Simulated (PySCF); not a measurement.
# C₂H₇BO₂P−: runs on many settings, part 2 of 2

PySCF 2.14.0. Atoms count from 0.

## Step 4: Shielding tensors: B97-D/cc-pVDZ

The job: settings as JSON, then the geometry in Å.

```
{"job": {"kind": "nmr", "xc": "B97-D", "basis": "cc-pVDZ", "pop": false, "scf": {"max_cycle": 55}}, "charge": -1, "multiplicity": 1}
P      1.754505    -0.261748    -0.043408
B      0.388285     0.667910    -0.199012
O     -0.197272     0.564318     0.829797
C     -1.030461    -0.152905     0.675530
C     -0.894052    -0.585481    -0.472272
O     -0.315229     0.191912    -1.010744
H      2.204018     0.376699     0.733684
H      2.350171     0.234818    -0.829118
H      0.646722     1.564455    -0.408438
H     -1.004031    -0.799446     1.274317
H     -1.804863     0.269494     0.759608
H     -0.440747    -1.345064    -0.443575
H     -1.660557    -0.724574    -0.880551
```

Level: GIAO B97-D/cc-pVDZ NMR shielding, non-relativistic, gas phase.

Standard output:

```text
final grid: 105576 points
cycle   1  E = -595.4923255377  dE =  4.875e+00  |g| = 1.421e+00  |ddm| = 1.073e+01
cycle   2  E = -592.6333433807  dE =  2.859e+00  |g| = 3.739e+00  |ddm| = 3.076e+01
cycle   3  E = -595.9546839395  dE = -3.321e+00  |g| = 2.409e-01  |ddm| = 2.894e+01
cycle   4  E = -595.9626188909  dE = -7.935e-03  |g| = 1.711e-01  |ddm| = 1.015e+00
cycle   5  E = -595.9688097979  dE = -6.191e-03  |g| = 3.097e-02  |ddm| = 3.887e-01
cycle   6  E = -595.9690095771  dE = -1.998e-04  |g| = 6.885e-03  |ddm| = 8.211e-02
cycle   7  E = -595.9690229899  dE = -1.341e-05  |g| = 2.415e-03  |ddm| = 2.604e-02
cycle   8  E = -595.9690241725  dE = -1.183e-06  |g| = 8.988e-04  |ddm| = 6.797e-03
cycle   9  E = -595.9690243355  dE = -1.630e-07  |g| = 1.268e-04  |ddm| = 2.144e-03
cycle  10  E = -595.9690243382  dE = -2.690e-09  |g| = 5.641e-05  |ddm| = 4.088e-04
cycle  11  E = -595.9690243390  dE = -7.165e-10  |g| = 9.848e-06  |ddm| = 1.743e-04
converged SCF energy = -595.9690243390

GIAO shielding tensors (ppm)
atom      isotropic    diamagn.    paramagn.     s11        s22        s33       span
  0 P      753.042     977.731    -224.689    635.528    764.093    859.505    223.977
  1 B      128.436     204.601     -76.165    112.658    132.381    140.267     27.609
  2 O      350.756     383.121     -32.365    212.260    393.250    446.758    234.498
  3 C      176.300     251.753     -75.453    148.415    167.756    212.730     64.315
  4 C      180.183     248.081     -67.898    147.321    172.838    220.390     73.068
  5 O      348.434     380.872     -32.438    218.375    391.092    435.834    217.459
  6 H       42.243      46.262      -4.019     34.398     39.840     52.492     18.095
  7 H       41.044      45.812      -4.769     33.540     37.415     52.176     18.635
  8 H       31.232      38.001      -6.769     25.916     31.075     36.704     10.788
  9 H       33.957      38.164      -4.207     28.275     32.239     41.357     13.082
 10 H       33.893      36.644      -2.750     24.289     31.250     46.142     21.853
 11 H       32.824      36.934      -4.111     27.439     31.252     39.780     12.342
 12 H       34.570      37.322      -2.752     28.242     33.119     42.348     14.106
```

Wall time 15 s (1 thread of Intel Xeon Platinum 8488C, shared host); peak memory 0.58 GiB.

The run ended normally, but its values are not to be used for the molecule: all coordinates were scaled by 0.8.

## Step 5: TDDFT and polarisability: mPW1PW91/6-31++G**

The job: settings as JSON, then the geometry in Å.

```
{"job": {"kind": "uv", "xc": "mPW1PW91", "basis": "6-31++G**", "nstates": 12, "ntriplets": 2, "tda": false}, "charge": -1, "multiplicity": 1}
P      2.193131    -0.327185    -0.054260
B      0.485356     0.834887    -0.248765
O     -0.246590     0.705398     1.037246
C     -1.288076    -0.191131     0.844413
C     -1.117565    -0.731851    -0.590340
O     -0.394036     0.239890    -1.263430
H      2.755023     0.470874     0.917105
H      2.937714     0.293523    -1.036398
H      0.808402     1.955569    -0.510547
H     -1.255039    -0.999307     1.592896
H     -2.256079     0.336867     0.949510
H     -0.550934    -1.681330    -0.554469
H     -2.075696    -0.905718    -1.100689
```

With the program's defaults for keys left out, this is: TDDFT mPW1PW91/6-31++G**, vertical, gas phase, core orbitals frozen in the response.

Standard output:

```text
coarse grid: 11400 points
cycle   1  E = -597.0014396442  dE =  7.306e-01  |g| = 8.630e-01  |ddm| = 3.493e+00
cycle   2  E = -596.5296300930  dE =  4.718e-01  |g| = 1.702e+00  |ddm| = 2.644e+01
cycle   3  E = -597.1729339375  dE = -6.433e-01  |g| = 8.331e-02  |ddm| = 2.504e+01
cycle   4  E = -597.1741734763  dE = -1.240e-03  |g| = 4.928e-02  |ddm| = 3.763e-01
cycle   5  E = -597.1747844862  dE = -6.110e-04  |g| = 1.842e-02  |ddm| = 1.523e-01
cycle   6  E = -597.1748465886  dE = -6.210e-05  |g| = 4.431e-03  |ddm| = 3.216e-02
cycle   7  E = -597.1748513890  dE = -4.800e-06  |g| = 6.281e-04  |ddm| = 1.935e-02
final grid: 105576 points
cycle   8  E = -597.1149452190  dE = -2.821e-05  |g| = 6.119e-03  |ddm| = 1.229e-01
cycle   9  E = -597.1149393324  dE =  5.887e-06  |g| = 8.330e-03  |ddm| = 1.471e-02
cycle  10  E = -597.1149533177  dE = -1.399e-05  |g| = 7.793e-04  |ddm| = 9.540e-03
cycle  11  E = -597.1149534501  dE = -1.324e-07  |g| = 2.130e-04  |ddm| = 1.771e-03
cycle  12  E = -597.1149534616  dE = -1.151e-08  |g| = 4.421e-05  |ddm| = 1.039e-03
cycle  13  E = -597.1149534622  dE = -5.175e-10  |g| = 1.538e-05  |ddm| = 1.890e-04
converged SCF energy = -597.1149534622

Static polarisability (au): isotropic 88.317, principal 71.545 83.789 109.618

Singlet excitations
state   eV       nm        f      main configurations
  1   3.1001    399.9   0.00052   H->L 0.98
  2   3.5455    349.7   0.05021   H->L+1 0.74, H->L+2 0.20
  3   3.6758    337.3   0.00176   H->L+2 0.75, H->L+1 0.22
  4   3.7589    329.8   0.00208   H->L+3 0.94
  5   4.3143    287.4   0.07601   H->L+4 0.97
  6   4.4441    279.0   0.00969   H->L+5 0.78, H->L+6 0.16
  7   4.5305    273.7   0.00253   H-1->L 0.93
  8   4.5564    272.1   0.01100   H->L+6 0.77, H->L+5 0.17
  9   4.8637    254.9   0.00346   H->L+7 0.94
 10   5.0312    246.4   0.01444   H-2->L 0.77, H-1->L+2 0.13
 11   5.0476    245.6   0.05069   H->L+9 0.50, H->L+8 0.37
 12   5.1061    242.8   0.05669   H-1->L+1 0.35, H->L+8 0.29, H->L+9 0.13

Triplet excitations (Tamm-Dancoff, eV): 3.0669 3.4320
```

Run time: 16 s. Hardware: 1 thread of Intel Xeon Platinum 8488C, shared host; peak memory 0.72 GiB.

In short: HOMO -0.96 eV, LUMO 2.84 eV; lowest singlet 3.10 eV.

## Step 6: Run by run: electronic excitations

Excitations and ground-state properties, with basis size and wall time:

```
               run  lowest singlet (eV)  brightest (eV)      f  gap (eV)  α (Å³)  functions  time
 wB97X-D/def2-SVPD                 4.73            5.45  0.007      8.35   12.59        186  22 s
mPW1PW91/6-31++G**                 3.10            4.31  0.076      3.80   13.09        154  16 s
```

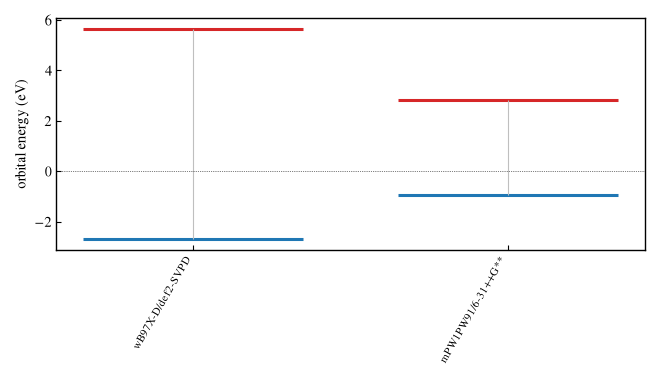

HOMO (blue) and LUMO (red) run by run.

## Step 7: Summary of results

What follows sums up all 2 parts.

| quantity | value |
| --- | --- |
| lowest singlet (wB97X-D/def2-SVPD) | 4.73 eV (262 nm), f = 0.002 |
| brightest single state of those computed | state 2, 5.45 eV, f = 0.007 |
| lowest triplet | 4.52 eV |
| largest coupling of the table (PW91/pcSseg-1) | ¹J(P,H) P0–H6, 158.6 Hz (mean over like pairs) |
| range of the lowest singlet | 3.10 to 4.73 eV |
| property runs in this session | 4, of which 0 failed and 1 gave unsound results |

**Reading.** Single values in the summary come from the first sound run of each kind (wB97X-D/def2-SVPD; PW91/pcSseg-1), which need not be the best level. The first singlet state (HOMO→LUMO 0.86) lies at 4.73 eV and is weak; of the 3 states computed, the strongest absorption comes from state 2 at 5.45 eV. The lowest triplet lies 0.20 eV below the lowest singlet. The lowest singlet lies above −ε(HOMO); no detachment energy was computed, so the anion's states may not be bound. Of the pairs tabulated at PW91/pcSseg-1, P0–H6 (mean over like pairs) couples most strongly (158.6 Hz; Fermi contact 146.5 Hz). Couplings across rotatable bonds belong to this one conformer; where others are populated, the observed values are averages. The lowest singlet runs from 3.10 eV (mPW1PW91/6-31++G**) to 4.73 eV (wB97X-D/def2-SVPD), while the orbital gap spans 3.80 to 8.35 eV. Some runs use the Tamm-Dancoff approximation and others full TDDFT, which shifts states apart from functional and basis. The lowest state need not be the same one in every run. The runs solved for a few states only, so the brightest column depends on that window. Couplings from bases without tight functions are rough. At PW91/pcSseg-1 the HOMO lies above zero (+0.37 eV), as often for anions in the gas phase: self-interaction error lifts it, or the electron is held by the finite basis alone; counter-ions and solvent are missing.
